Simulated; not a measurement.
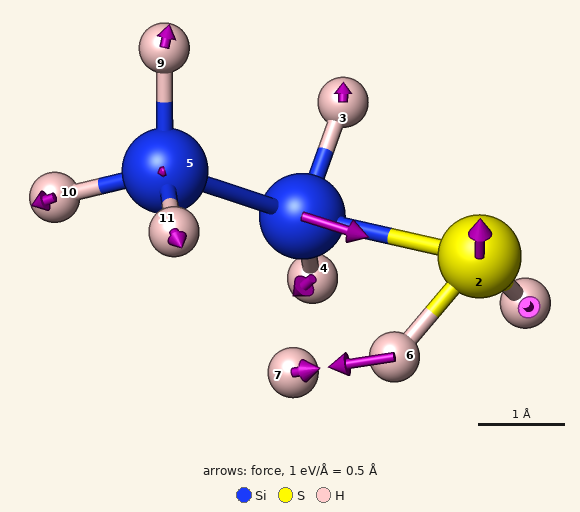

Starting geometry of Si$_{2}$H$_{8}$S with the computed forces as purple arrows. The picture is a ball-and-stick view, seen from a free direction.

The reaction that was planned forms Si1–H7, S2–H6 and breaks Si1–S2, H6–H7 (atoms numbered from 1 in input order).

Method: RKS PBE0-D4/def2-SVP. (held fixed: the distance between atoms 1 (Si) and 7 (H), the distance between atoms 2 (S) and 6 (H), the distance between atoms 1 (Si) and 2 (S), the distance between atoms 6 (H) and 7 (H), counting from 1; force threshold 0.04 eV/Å; at most 150 steps)

**Is this structure relaxed? If not, where do the atoms go?**

It isn't relaxed: the largest force vector, on a Si atom, is 1.71 eV/Å. The final displacements have little in common with the starting forces (cosine between the two patterns 0.10). After 9 geometry steps the energy has fallen by 6.42 kcal/mol. Largest force component left free by the constraints: 1 eV/Å at the start, 0.011 eV/Å at the end. An H atom moves most after the best rigid fit: 0.54 Å. By element the largest moves are H 0.54 Å, Si 0.20 Å, S 0.17 Å. Some distances before and after: H–Si 1.460 → 1.492 Å, Si–Si 2.299 → 2.328 Å, H–S 1.324 → 1.352 Å, H–Si 1.501 → 1.518 Å. Among the angles between lasting bonds that change: H–Si–Si 139.2° → 123.3°, S–Si–H 101.7° → 113.6°, Si–Si–H 115.3° → 106.5°. Among other motions, groups turn about Si–Si by about 25°.

Cost: a run of the PBE0-D4/def2-SVP calculation behind this (11 atoms in its input) took 9.5 s (wall time) on 4 threads of Arm Neoverse V2. Command: `dft run in.yaml --threads 4 --pin off --events-out ev --progress --plain --max-ram 9574MiB`. The host was shared with other jobs. The program was a development build.
